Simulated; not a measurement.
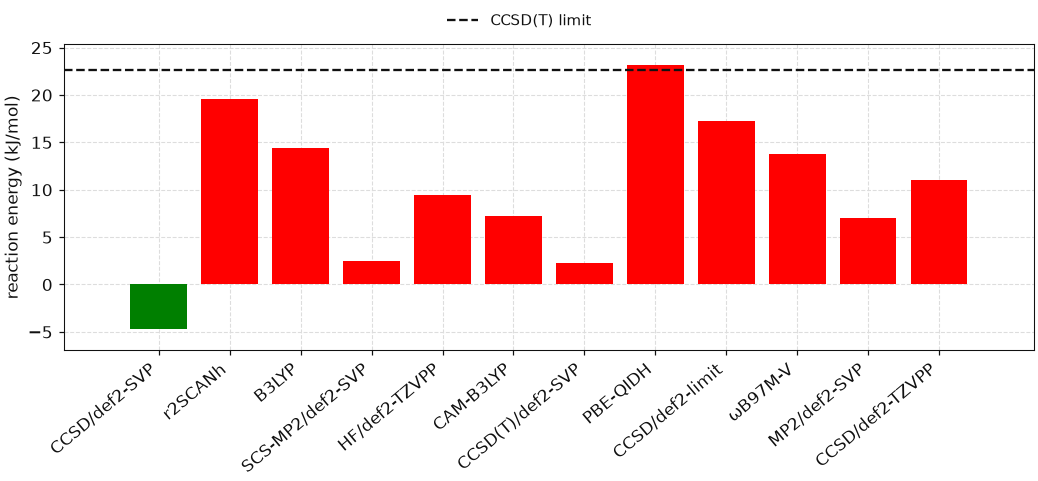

Electronic reaction energy of TiNH₂Cl₃ ([NH2][Ti]([Cl])([Cl])[Cl]) + H₂O (O) → TiNH₃OCl₂ ([NH2][Ti]([OH])([Cl])[Cl]) + HCl (Cl) (SMILES in brackets) at several levels (functionals in def2-TZVPP unless a basis is named), isolated molecules at PBE0-D4 triple-zeta geometries, minima by their frequencies, no zero-point or thermal terms. The line is frozen-core CCSD(T) at the basis limit (MP2 extrapolated from triple and quadruple zeta, plus CCSD(T) less MP2 in a smaller set). PBE-QIDH holds a correlation term that converges slowly with the basis, so part of the distance to the limit is basis error. No dispersion term is added to r2SCANh, B3LYP, CAM-B3LYP and PBE-QIDH. The distance of CCSD/def2-SVP, SCS-MP2/def2-SVP, CCSD(T)/def2-SVP, MP2/def2-SVP and CCSD/def2-TZVPP to the limit includes basis error. The limit lies 6.2 kJ/mol from CCSD(T)/def2-TZVPP, so the line itself is uncertain by a part of that.

Question: Which level comes closest to the line (CCSD(T) limit), and which misses most?

Answer: Closest PBE-QIDH (23.1 kJ/mol), against 22.7 kJ/mol; farthest CCSD/def2-SVP (−4.7 kJ/mol).

Question: Give the values.

Answer:
```tsv
level	kJ/mol	less CCSD(T) limit
CCSD/def2-SVP	−4.7	−27.4
r2SCANh	19.6	−3.1
B3LYP	14.4	−8.3
SCS-MP2/def2-SVP	2.5	−20.2
HF/def2-TZVPP	9.4	−13.3
CAM-B3LYP	7.2	−15.5
CCSD(T)/def2-SVP	2.3	−20.4
PBE-QIDH	23.1	0.5
CCSD/def2-limit	17.3	−5.4
ωB97M-V	13.8	−8.9
MP2/def2-SVP	7.1	−15.6
CCSD/def2-TZVPP	11.1	−11.6
CCSD(T) limit	22.7	0.0
```

Known limits of this run: no scalar relativity up to krypton; outer-core shells are correlated without core-valence functions, which makes the correlated values less sure.
